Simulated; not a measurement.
# BeHg (hypothetical): pressure against volume, fitted and tested on a withheld row

System: BeHg (hypothetical), 1 Be and 1 Hg in the cell, space group Pm-3m. From the study “BeHg (hypothetical, Pm-3m): phonons against volume”.

Method: DFT PBEsol, scalar-relativistic, plane waves, PAW. Settings shared by all rows: cutoff 420 eV, 16×16×16 k-mesh, Methfessel-Paxton occupations, smearing width 0.15 eV. Imaginary modes appear at V/V0 = 0.97, 0.985, 1, 1.015, 1.03 and 1.05, so too few stable volumes remain for a free-energy fit. In a metal soft modes also hang on the k-mesh and the smearing, which were not converged here.

Each row is one run; the cell is scaled evenly and the fractional positions agree within 0.0002.

Computed values, one withheld (times on 4 threads of Arm Neoverse V1, shared host):

```tsv
volume (Å³/atom)	pressure (GPa)	time
14.25	3.289	1.1 s
14.47	1.573	1.2 s
14.911	?	2 s
15.131	-2.768	1.7 s
15.425	-4.350	1.6 s
```

Q: Fit the rows given and predict the pressure at volume = 14.911 Å³/atom.

**Law.** The bulk modulus is B = −dP/d ln V, and it changes with volume, so the pressure is fitted as a parabola in u = ln(V/14.911). In symbols, P = c0 + c1 u + c2 u², with pressure in GPa.

**Fit.** Least squares on 4 rows gives c0 = -1.4507, c1 = -93.6277 and c2 = 239.576.

```tsv
volume (Å³/atom)	u	computed	fit	computed − fit
14.25	-0.045342	3.289	3.2871	0.0019
14.47	-0.030022	1.573	1.5761	-0.0031
15.131	0.014646	-2.768	-2.7706	0.0026
15.425	0.03389	-4.350	-4.3486	-0.0014
```

At V = 14.911, where u = 0, the slope gives B = −dP/d ln V = 93.6 GPa. The fit crosses zero pressure at u = -0.0149, V = 14.69 Å³/atom.

**Prediction.** At volume = 14.911 Å³/atom, u = 0, so the law predicts -1.4507 GPa. The computed value is -1.447 GPa, 0.0037 above the prediction (0.3 % of it). The row lies between fitted rows, so this is an interpolation.

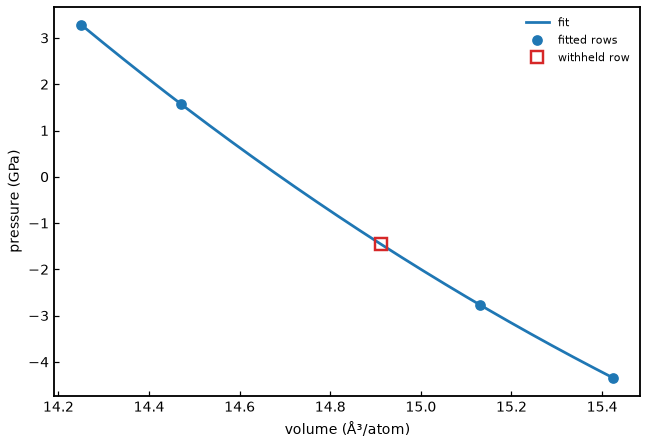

The rows, the fitted law and the withheld row.

[Logs are printed without paths, hosts, clocks, repeated set-up lines and the standing remarks that a program may print on its own settings, such as how far it seeks lower states.]

[Hosts, paths, dates, database ids (printed as entryN), source tags and the programs' standing remarks are cut or masked in the printed files.]

[A step with changed settings may run another functional than the one named; its input shows which.]
